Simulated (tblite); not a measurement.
Frequency calculation, with input and output: C3H8AsB

The run: frequency calculation of C3H8AsB, SMILES CC#C[BH2-][AsH3+]. Method and program: GFN2-xTB harmonic vibrations, gas phase (tblite 0.8.0).

It belongs to a series of runs on one base structure; here: H on B replaced by propynyl.

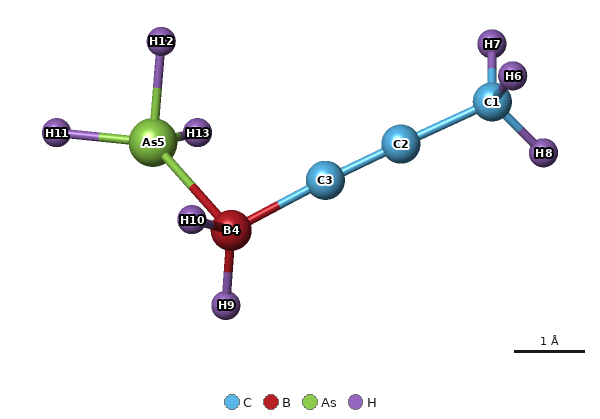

Figure 1. The structure (ball-and-stick view, seen at a tilt; atoms are numbered from 1 in the order of the input). Bond lengths as drawn: As–B 2.19 Å, As–H 1.48 to 1.51 Å, B–C 1.54 Å, B–H 1.19 Å, C–C 1.21 to 1.45 Å and C–H 1.09 Å.

## The input
```
{"job": {"kind": "ir", "xc": "GFN2-xTB", "basis": "xTB"}, "charge": 0, "multiplicity": 1}
C      2.637662     0.679874    -0.422617
C      1.418758     0.045464     0.041596
C      0.416297    -0.498122     0.435863
B     -0.813278    -1.247505     0.984690
As    -2.334993     0.039592     0.076726
H      3.228455     1.026729     0.425841
H      2.399415     1.535691    -1.055423
H      3.231444    -0.027904    -1.001891
H     -1.034447    -2.312584     0.509516
H     -1.016636    -1.136890     2.148912
H     -3.832050     0.173475    -0.009015
H     -2.145639     1.485488     0.353143
H     -2.159375     0.237178    -1.383662
```

The first line tells a small driver script what to run in tblite; the rest is the geometry in Å.

Machine: 1 CPU thread, shared host.

Command:
```bash
OMP_NUM_THREADS=1 python <driver script> task.json out
```

## What the program printed
```
mode    cm-1     km/mol
  1       9.1      0.14
  2      62.1      4.31
  3     134.3      0.09
  4     150.8     10.55
  5     190.8     46.14
  6     196.8      0.39
  7     205.3      0.87
  8     310.8      2.92
  9     317.0      0.09
 10     409.1     28.16
 11     699.7      1.02
 12     713.9      7.33
 13     861.7     22.79
 14     873.7    662.15
 15     986.5     42.56
 16     995.2     67.30
 17    1011.4    131.51
 18    1020.2      8.27
 19    1028.1      5.11
 20    1114.8     18.95
 21    1173.0     26.66
 22    1388.2      0.44
 23    1461.4      3.84
 24    1462.0      4.46
 25    1872.2    887.57
 26    2035.4    658.32
 27    2044.5    361.66
 28    2323.5     86.61
 29    2463.5    134.18
 30    2464.5    141.71
 31    2989.6     28.34
 32    2992.6     29.12
 33    3001.3     41.79
```

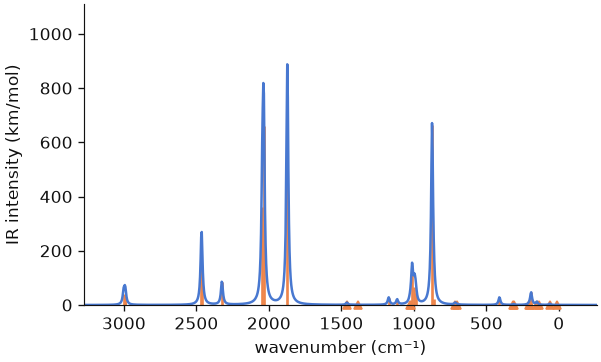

Figure 2. Harmonic infrared spectrum, unscaled: sticks (degenerate modes added up, dark ones marked on the axis) with a Lorentzian envelope of 16 cm⁻¹ full width, scaled to the tallest stick. 33 modes from 9 to 3001 cm⁻¹, none imaginary. The strongest line is at 1872 cm⁻¹ (888 km/mol).

## Results in brief

- outcome: converged
- total energy: −381.4915 eV
- zero-point energy: 55.7010 kcal/mol
- peak memory: 0.18 GiB

Run time: the GFN2-xTB harmonic vibrations run behind this (13 atoms in its input) took 0.25 s on one thread of Arm Neoverse V2. The machine was shared, so the time is rough.
